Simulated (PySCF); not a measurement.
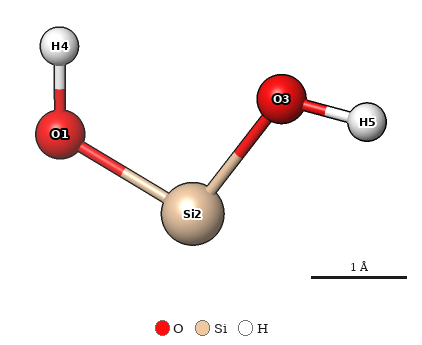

**Figure 1.** The structure as given in the input (ball-and-stick view, seen at a tilt; atoms are numbered from 1 in the order of the input).

## Run report: SiH2O2, geometry relaxation

System: SiH2O2.
Method: HF/ccECP-cc-pVTZ, RHF, core potentials ccecp (PySCF 2.14.0).

The geometry comes from this level: PBE0-D4/def2-TZVP. Figures and captions count atoms from 1; the log counts them from 0 in places.

## Input (input.py)
```python
from pyscf import gto
from pyscf.geomopt.geometric_solver import kernel as optimise

mol = gto.M(
    atom='''
O     -2.727253    -0.199555    -0.519675
Si    -0.400622    -1.495340     1.072798
O      1.957756     0.354324     0.129635
H     -2.327954     1.226243    -1.580000
H      3.592558    -0.024755     0.819007
''',
    verbose=3,
    unit='bohr',
    charge=0,
    basis='ccecp-cc-pvtz',
    ecp='ccecp',
    max_memory=1860,
)

mf = mol.RHF()
mf.conv_tol = 1e-10
converged, mol_eq = optimise(mf, maxsteps=60, convergence_set='GAU_TIGHT')
print('converged:', converged)
print(mol_eq.tostring())

mf.reset(mol_eq)
mol = mol_eq
mf.kernel()
if not mf.converged:
    mf = mf.newton().run(mf.mo_coeff, mf.mo_occ)
e_tot = mf.e_tot
print('E(%s) = %.9f' % ('HF', e_tot))
```

Run as:
```bash
OMP_NUM_THREADS=1 python input.py
```

## What the program printed
```
#|     Arguments passed to driver run_optimizer():      |#
convergence_set           GAU_TIGHT
customengine              <pyscf.geomopt.geometric_solver.PySCFEngine object>
maxiter                   60
----------------------------------------------------------
Custom engine selected.
Bonds will be generated from interatomic distances less than 1.20 times sum of covalent radii
15 internal coordinates being used (instead of 15 Cartesians)
Internal coordinate system (atoms numbered from 1):
Distance 1-2
Distance 1-4
Distance 2-3
Distance 3-5
Angle 2-1-4
Angle 1-2-3
Angle 2-3-5
Dihedral 4-1-2-3
Dihedral 1-2-3-5
Translation-X 1-5
Translation-Y 1-5
Translation-Z 1-5
Rotation-A 1-5
Rotation-B 1-5
Rotation-C 1-5
<class 'geometric.internal.Distance'> : 4
<class 'geometric.internal.Angle'> : 3
<class 'geometric.internal.Dihedral'> : 2
<class 'geometric.internal.TranslationX'> : 1
<class 'geometric.internal.TranslationY'> : 1
<class 'geometric.internal.TranslationZ'> : 1
<class 'geometric.internal.RotationA'> : 1
<class 'geometric.internal.RotationB'> : 1
<class 'geometric.internal.RotationC'> : 1
> ===== Optimization Info: ====
> Job type: Energy minimization
> Maximum number of optimization cycles: 60
> Initial / maximum trust radius (Angstrom): 0.100 / 0.300
> Convergence Criteria:
> Will converge when all 5 criteria are reached:
>  |Delta-E| < 1.00e-06
>  RMS-Grad  < 1.00e-05
>  Max-Grad  < 1.50e-05
>  RMS-Disp  < 4.00e-05
>  Max-Disp  < 6.00e-05
> === End Optimization Info ===

Geometry optimization cycle 1
Cartesian coordinates (Angstrom)
 Atom        New coordinates             dX        dY        dZ
   O  -1.443200  -0.105600  -0.275000    0.000000  0.000000  0.000000
  Si  -0.212000  -0.791300   0.567700    0.000000  0.000000  0.000000
   O   1.036000   0.187500   0.068600    0.000000  0.000000  0.000000
   H  -1.231900   0.648900  -0.836100    0.000000 -0.000000  0.000000
   H   1.901100  -0.013100   0.433400   -0.000000  0.000000  0.000000
converged SCF energy = -36.5591907718267
--------------- RHF_Scanner gradients ---------------
         x                y                z
0 O    -0.0153932049    -0.0141731409     0.0078820132
1 Si     0.0006036968    -0.0110755695     0.0090869486
2 O    -0.0114996459     0.0125526563    -0.0128387172
3 H     0.0060355867     0.0182894663    -0.0133971205
4 H     0.0202535672    -0.0055934122     0.0092668759
----------------------------------------------
cycle 1: E = -36.5591907718  dE = -36.5592  norm(grad) = 0.0473074
Step    0 : Gradient = 2.116e-02/2.346e-02 (rms/max) Energy = -36.5591907718
Hessian Eigenvalues: 2.30000e-02 2.30000e-02 5.00000e-02 ... 4.38836e-01 5.46815e-01 5.54603e-01

Geometry optimization cycle 2
Cartesian coordinates (Angstrom)
 Atom        New coordinates             dX        dY        dZ
   O  -1.423248  -0.098318  -0.276412    0.019952  0.007282 -0.001412
  Si  -0.211331  -0.787149   0.564625    0.000669  0.004151 -0.003075
   O   1.027226   0.180979   0.071743   -0.008774 -0.006521  0.003143
   H  -1.218943   0.638707  -0.824675    0.012958 -0.010192  0.011425
   H   1.876294  -0.007819   0.423319   -0.024805  0.005281 -0.010081
converged SCF energy = -36.5605824639985
--------------- RHF_Scanner gradients ---------------
         x                y                z
0 O    -0.0025696159     0.0016964034    -0.0019740378
1 Si     0.0008387881    -0.0031126726     0.0027140366
2 O     0.0023654175     0.0031106061    -0.0019611326
3 H     0.0010211517    -0.0007838116     0.0008730073
4 H    -0.0016557414    -0.0009105252     0.0003481265
----------------------------------------------
cycle 2: E = -36.560582464  dE = -0.00139169  norm(grad) = 0.00750759
Step    1 : Displace = 1.874e-02/2.729e-02 (rms/max) Trust = 1.000e-01 (=) Grad = 3.357e-03/4.372e-03 (rms/max) E (change) = -36.5605824640 (-1.392e-03) Quality = 1.051
Hessian Eigenvalues: 2.30000e-02 2.30000e-02 5.00000e-02 ... 4.30141e-01 5.50112e-01 6.11441e-01

Geometry optimization cycle 3
Cartesian coordinates (Angstrom)
 Atom        New coordinates             dX        dY        dZ
   O  -1.422512  -0.097690  -0.276757    0.000735  0.000628 -0.000345
  Si  -0.211848  -0.783867   0.561855   -0.000517  0.003282 -0.002770
   O   1.032337   0.174934   0.077812    0.005111 -0.006045  0.006069
   H  -1.232901   0.640009  -0.828988   -0.013958  0.001302 -0.004313
   H   1.884924  -0.006986   0.424677    0.008629  0.000833  0.001358
converged SCF energy = -36.5606730813568
--------------- RHF_Scanner gradients ---------------
         x                y                z
0 O    -0.0012977101     0.0005936274    -0.0007848096
1 Si     0.0002248324    -0.0004031338     0.0003791751
2 O     0.0013128001     0.0009676596    -0.0004752313
3 H     0.0006182463    -0.0008098948     0.0008003266
4 H    -0.0008581687    -0.0003482584     0.0000805393
----------------------------------------------
cycle 3: E = -36.5606730814  dE = -9.06174e-05  norm(grad) = 0.00290478
Step    2 : Displace = 9.071e-03/1.468e-02 (rms/max) Trust = 1.414e-01 (+) Grad = 1.299e-03/1.699e-03 (rms/max) E (change) = -36.5606730814 (-9.062e-05) Quality = 1.358
Hessian Eigenvalues: 2.30000e-02 2.30000e-02 5.00000e-02 ... 4.34791e-01 5.51819e-01 5.87937e-01

Geometry optimization cycle 4
Cartesian coordinates (Angstrom)
 Atom        New coordinates             dX        dY        dZ
   O  -1.418336  -0.096235  -0.276949    0.004176  0.001455 -0.000192
  Si  -0.212392  -0.785214   0.562813   -0.000544 -0.001347  0.000958
   O   1.032664   0.169491   0.082289    0.000327 -0.005443  0.004477
   H  -1.241553   0.642666  -0.833168   -0.008652  0.002657 -0.004181
   H   1.889617  -0.004308   0.423615    0.004693  0.002678 -0.001063
converged SCF energy = -36.5606968985682
--------------- RHF_Scanner gradients ---------------
         x                y                z
0 O     0.0002177338    -0.0003215455     0.0003109408
1 Si     0.0002477413     0.0003109060    -0.0001933468
2 O    -0.0006626607    -0.0002186030     0.0000213926
3 H     0.0001241119     0.0002700822    -0.0001892360
4 H     0.0000730736    -0.0000408397     0.0000502494
----------------------------------------------
cycle 4: E = -36.5606968986  dE = -2.38172e-05  norm(grad) = 0.00103148
Step    3 : Displace = 6.358e-03/9.975e-03 (rms/max) Trust = 2.000e-01 (+) Grad = 4.613e-04/6.981e-04 (rms/max) E (change) = -36.5606968986 (-2.382e-05) Quality = 0.948
Hessian Eigenvalues: 2.30000e-02 2.30000e-02 5.00000e-02 ... 4.35010e-01 5.55391e-01 6.03349e-01

Geometry optimization cycle 5
Cartesian coordinates (Angstrom)
 Atom        New coordinates             dX        dY        dZ
   O  -1.419185  -0.096130  -0.277231   -0.000848  0.000105 -0.000282
  Si  -0.212375  -0.784671   0.562376    0.000017  0.000544 -0.000437
   O   1.034463   0.169402   0.082787    0.001799 -0.000089  0.000497
   H  -1.244045   0.642605  -0.833705   -0.002493 -0.000061 -0.000537
   H   1.891141  -0.004806   0.424373    0.001525 -0.000498  0.000758
converged SCF energy = -36.5606980029177
--------------- RHF_Scanner gradients ---------------
         x                y                z
0 O    -0.0000983694    -0.0000453639     0.0000136714
1 Si     0.0000472278     0.0000997238    -0.0000696115
2 O    -0.0000162359    -0.0000877653     0.0000671629
3 H     0.0000381710     0.0000068806     0.0000033680
4 H     0.0000292065     0.0000265249    -0.0000145908
----------------------------------------------
cycle 5: E = -36.5606980029  dE = -1.10435e-06  norm(grad) = 0.000211435
Step    4 : Displace = 1.700e-03/2.549e-03 (rms/max) Trust = 2.828e-01 (+) Grad = 9.456e-05/1.305e-04 (rms/max) E (change) = -36.5606980029 (-1.104e-06) Quality = 0.924
Hessian Eigenvalues: 2.30000e-02 2.30000e-02 5.00000e-02 ... 4.41271e-01 5.57590e-01 5.94838e-01

Geometry optimization cycle 6
Cartesian coordinates (Angstrom)
 Atom        New coordinates             dX        dY        dZ
   O  -1.418980  -0.096092  -0.277214    0.000205  0.000038  0.000017
  Si  -0.212341  -0.784804   0.562492    0.000035 -0.000133  0.000116
   O   1.034350   0.169511   0.082672   -0.000113  0.000109 -0.000114
   H  -1.243978   0.642631  -0.833711    0.000068  0.000026 -0.000005
   H   1.890948  -0.004846   0.424360   -0.000194 -0.000040 -0.000013
converged SCF energy = -36.5606980744296
--------------- RHF_Scanner gradients ---------------
         x                y                z
0 O    -0.0000416545     0.0000044655    -0.0000133678
1 Si     0.0000287733     0.0000141993    -0.0000047455
2 O    -0.0000050192    -0.0000292959     0.0000225183
3 H     0.0000157809    -0.0000032681     0.0000063393
4 H     0.0000021195     0.0000138992    -0.0000107443
----------------------------------------------
cycle 6: E = -36.5606980744  dE = -7.15119e-08  norm(grad) = 7.06352e-05
Step    5 : Displace = 1.780e-04/2.088e-04 (rms/max) Trust = 3.000e-01 (+) Grad = 3.159e-05/4.397e-05 (rms/max) E (change) = -36.5606980744 (-7.151e-08) Quality = 1.250
Hessian Eigenvalues: 2.30000e-02 2.30000e-02 5.00000e-02 ... 4.44962e-01 5.58734e-01 5.98992e-01

Geometry optimization cycle 7
Cartesian coordinates (Angstrom)
 Atom        New coordinates             dX        dY        dZ
   O  -1.418891  -0.096084  -0.277199    0.000089  0.000008  0.000014
  Si  -0.212285  -0.784789   0.562493    0.000056  0.000014  0.000001
   O   1.034410   0.169577   0.082633    0.000059  0.000066 -0.000040
   H  -1.244164   0.642647  -0.833767   -0.000186  0.000016 -0.000056
   H   1.890930  -0.004950   0.424440   -0.000018 -0.000104  0.000080
converged SCF energy = -36.5606980870296
--------------- RHF_Scanner gradients ---------------
         x                y                z
0 O    -0.0000091892     0.0000067543    -0.0000076165
1 Si     0.0000053943    -0.0000085862     0.0000082087
2 O     0.0000027208    -0.0000029991     0.0000030671
3 H     0.0000033216    -0.0000003186     0.0000010353
4 H    -0.0000022475     0.0000051496    -0.0000046947
----------------------------------------------
cycle 7: E = -36.560698087  dE = -1.26e-08  norm(grad) = 2.12108e-05
Step    6 : Displace = 1.237e-04/1.950e-04 (rms/max) Trust = 3.000e-01 (=) Grad = 9.486e-06/1.371e-05 (rms/max) E (change) = -36.5606980870 (-1.260e-08) Quality = 1.227
Hessian Eigenvalues: 2.30000e-02 2.30000e-02 5.00000e-02 ... 4.46755e-01 5.62625e-01 5.97068e-01

Geometry optimization cycle 8
Cartesian coordinates (Angstrom)
 Atom        New coordinates             dX        dY        dZ
   O  -1.418874  -0.096088  -0.277192    0.000017 -0.000004  0.000007
  Si  -0.212250  -0.784751   0.562471    0.000035  0.000038 -0.000023
   O   1.034461   0.169606   0.082621    0.000051  0.000029 -0.000012
   H  -1.244278   0.642647  -0.833794   -0.000114  0.000000 -0.000027
   H   1.890940  -0.005015   0.424494    0.000011 -0.000064  0.000055
converged SCF energy = -36.5606980888204
--------------- RHF_Scanner gradients ---------------
         x                y                z
0 O     0.0000003667     0.0000019545    -0.0000014955
1 Si    -0.0000009928    -0.0000041965     0.0000031622
2 O     0.0000019222     0.0000013215    -0.0000006176
3 H    -0.0000000954     0.0000000472    -0.0000000605
4 H    -0.0000012007     0.0000008733    -0.0000009885
----------------------------------------------
cycle 8: E = -36.5606980888  dE = -1.7908e-09  norm(grad) = 6.61859e-06
Step    7 : Displace = 7.500e-05/1.172e-04 (rms/max) Trust = 3.000e-01 (=) Grad = 2.960e-06/5.347e-06 (rms/max) E (change) = -36.5606980888 (-1.791e-09) Quality = 1.210
Hessian Eigenvalues: 2.30000e-02 2.30000e-02 4.99969e-02 ... 4.26652e-01 5.57061e-01 5.94786e-01

Geometry optimization cycle 9
Cartesian coordinates (Angstrom)
 Atom        New coordinates             dX        dY        dZ
   O  -1.418877  -0.096089  -0.277192   -0.000003 -0.000002  0.000001
  Si  -0.212242  -0.784738   0.562462    0.000008  0.000013 -0.000008
   O   1.034473   0.169611   0.082621    0.000013  0.000004 -0.000001
   H  -1.244301   0.642646  -0.833798   -0.000023 -0.000001 -0.000005
   H   1.890946  -0.005029   0.424507    0.000005 -0.000014  0.000013
converged SCF energy = -36.560698088939
--------------- RHF_Scanner gradients ---------------
         x                y                z
0 O     0.0000005222     0.0000000432     0.0000000874
1 Si    -0.0000013940    -0.0000008433     0.0000003556
2 O     0.0000002482     0.0000007559    -0.0000005531
3 H     0.0000000038    -0.0000000557     0.0000000458
4 H     0.0000006198     0.0000000999     0.0000000643
----------------------------------------------
cycle 9: E = -36.5606980889  dE = -1.1859e-10  norm(grad) = 2.09887e-06
```

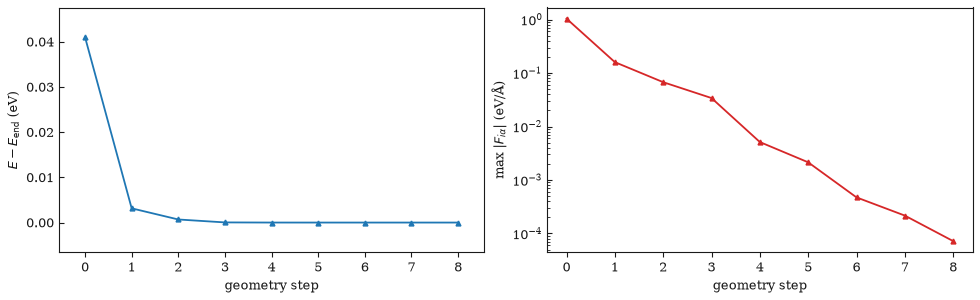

**Figure 2.** Progress of the relaxation, step by step (steps are counted from 0).

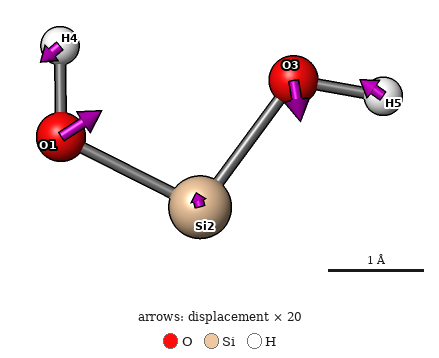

**Figure 3.** The starting structure with the displacements as pink arrows, magnified 20 times (ball-and-stick view, seen on its broad side). The two geometries are laid on each other by the best rigid fit. Over 8 geometry steps the energy falls by 0.041 eV. The largest force component goes from 1 to under 0.0001 eV/Å. The largest move after the best rigid fit is that of O1, 0.026 Å. Largest moves by element: O 0.026 Å, H 0.016 Å, Si 0.008 Å. Distances before and after: O1–H4 0.964 → 0.941 Å, Si2–O3 1.663 → 1.642 Å, O1–Si2 1.642 → 1.623 Å. Among the angles that change: Si2–O1–H4 117.5° → 120.1°, Si2–O3–H5 116.1° → 118.6°. (Atoms are counted from 1 in the order of the input.)

```
Step    8 : Displace = 1.686e-05/2.381e-05 (rms/max) Trust = 3.000e-01 (=) Grad = 9.386e-07/1.668e-06 (rms/max) E (change) = -36.5606980889 (-1.186e-10) Quality = 1.373
Hessian Eigenvalues: 2.30000e-02 2.30000e-02 4.99969e-02 ... 4.26652e-01 5.57061e-01 5.94786e-01
Converged! =D

converged: True
O          -1.41887678       -0.09608946       -0.27719171
Si         -0.21224223       -0.78473797        0.56246208
O           1.03447343        0.16961075        0.08262055
H          -1.24430078        0.64264612       -0.83379815
H           1.89094567       -0.00502899        0.42450705
converged SCF energy = -36.5606980889383
E(HF) = -36.560698089
```

## Trajectory as extended XYZ (Å, eV, eV/Å), 9 frames, from step=0 to step=8
```
5
Properties=species:S:1:pos:R:3:forces:R:3 step=0 energy=-994.82626
O    -1.4432   -0.1056   -0.2750    0.7915   0.7288  -0.4053
Si   -0.2120   -0.7913    0.5677   -0.0310   0.5695  -0.4673
O     1.0360    0.1875    0.0686    0.5913  -0.6455   0.6602
H    -1.2319    0.6489   -0.8361   -0.3104  -0.9405   0.6889
H     1.9011   -0.0131    0.4334   -1.0415   0.2876  -0.4765
5
Properties=species:S:1:pos:R:3:forces:R:3 step=1 energy=-994.86413
O    -1.4232   -0.0983   -0.2764    0.1321  -0.0872   0.1015
Si   -0.2113   -0.7871    0.5646   -0.0431   0.1601  -0.1396
O     1.0272    0.1810    0.0717   -0.1216  -0.1600   0.1008
H    -1.2189    0.6387   -0.8247   -0.0525   0.0403  -0.0449
H     1.8763   -0.0078    0.4233    0.0851   0.0468  -0.0179
5
Properties=species:S:1:pos:R:3:forces:R:3 step=2 energy=-994.86660
O    -1.4225   -0.0977   -0.2768    0.0667  -0.0305   0.0404
Si   -0.2118   -0.7839    0.5619   -0.0116   0.0207  -0.0195
O     1.0323    0.1749    0.0778   -0.0675  -0.0498   0.0244
H    -1.2329    0.6400   -0.8290   -0.0318   0.0416  -0.0412
H     1.8849   -0.0070    0.4247    0.0441   0.0179  -0.0041
5
Properties=species:S:1:pos:R:3:forces:R:3 step=3 energy=-994.86724
O    -1.4183   -0.0962   -0.2769   -0.0112   0.0165  -0.0160
Si   -0.2124   -0.7852    0.5628   -0.0127  -0.0160   0.0099
O     1.0327    0.1695    0.0823    0.0341   0.0112  -0.0011
H    -1.2416    0.6427   -0.8332   -0.0064  -0.0139   0.0097
H     1.8896   -0.0043    0.4236   -0.0038   0.0021  -0.0026
5
Properties=species:S:1:pos:R:3:forces:R:3 step=4 energy=-994.86727
O    -1.4192   -0.0961   -0.2772    0.0051   0.0023  -0.0007
Si   -0.2124   -0.7847    0.5624   -0.0024  -0.0051   0.0036
O     1.0345    0.1694    0.0828    0.0008   0.0045  -0.0035
H    -1.2440    0.6426   -0.8337   -0.0020  -0.0004  -0.0002
H     1.8911   -0.0048    0.4244   -0.0015  -0.0014   0.0008
5
Properties=species:S:1:pos:R:3:forces:R:3 step=5 energy=-994.86728
O    -1.4190   -0.0961   -0.2772    0.0021  -0.0002   0.0007
Si   -0.2123   -0.7848    0.5625   -0.0015  -0.0007   0.0002
O     1.0344    0.1695    0.0827    0.0003   0.0015  -0.0012
H    -1.2440    0.6426   -0.8337   -0.0008   0.0002  -0.0003
H     1.8909   -0.0048    0.4244   -0.0001  -0.0007   0.0006
5
Properties=species:S:1:pos:R:3:forces:R:3 step=6 energy=-994.86728
O    -1.4189   -0.0961   -0.2772    0.0005  -0.0003   0.0004
Si   -0.2123   -0.7848    0.5625   -0.0003   0.0004  -0.0004
O     1.0344    0.1696    0.0826   -0.0001   0.0002  -0.0002
H    -1.2442    0.6426   -0.8338   -0.0002   0.0000  -0.0001
H     1.8909   -0.0050    0.4244    0.0001  -0.0003   0.0002
5
Properties=species:S:1:pos:R:3:forces:R:3 step=7 energy=-994.86728
O    -1.4189   -0.0961   -0.2772    0.0000  -0.0001   0.0001
Si   -0.2122   -0.7848    0.5625    0.0001   0.0002  -0.0002
O     1.0345    0.1696    0.0826   -0.0001  -0.0001   0.0000
H    -1.2443    0.6426   -0.8338    0.0000   0.0000   0.0000
H     1.8909   -0.0050    0.4245    0.0001   0.0000   0.0001
5
Properties=species:S:1:pos:R:3:forces:R:3 step=8 energy=-994.86728
O    -1.4189   -0.0961   -0.2772    0.0000   0.0000   0.0000
Si   -0.2122   -0.7847    0.5625    0.0001   0.0000   0.0000
O     1.0345    0.1696    0.0826    0.0000   0.0000   0.0000
H    -1.2443    0.6426   -0.8338    0.0000   0.0000   0.0000
H     1.8909   -0.0050    0.4245    0.0000   0.0000   0.0000
```

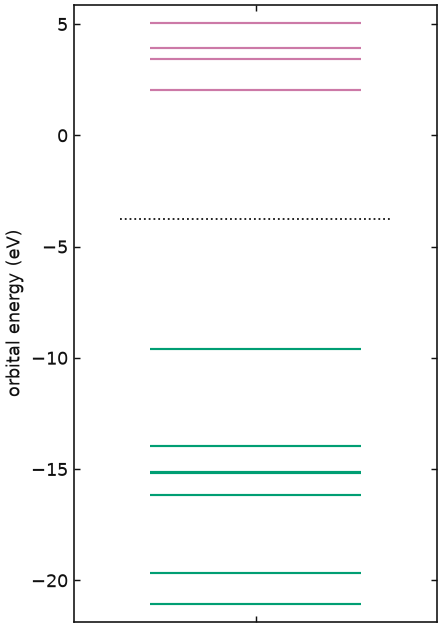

**Figure 4.** Orbital energies near the frontier; the dotted line parts filled from empty levels, and levels within 0.02 eV of each other stand side by side. Highest filled −9.59 eV, lowest empty 2.06 eV, 11.65 eV apart.

## Results in brief

- outcome: converged
- total energy: −36.560698 hartree
- basis functions: 115
- HOMO: −9.59 eV
- LUMO: 2.06 eV
- dipole moment: 1.89 D
- hardware: 1 thread of Arm Neoverse V2, 24 GiB of memory available, shared host
- wall time: 3.6 min
- peak memory: 0.31 GiB
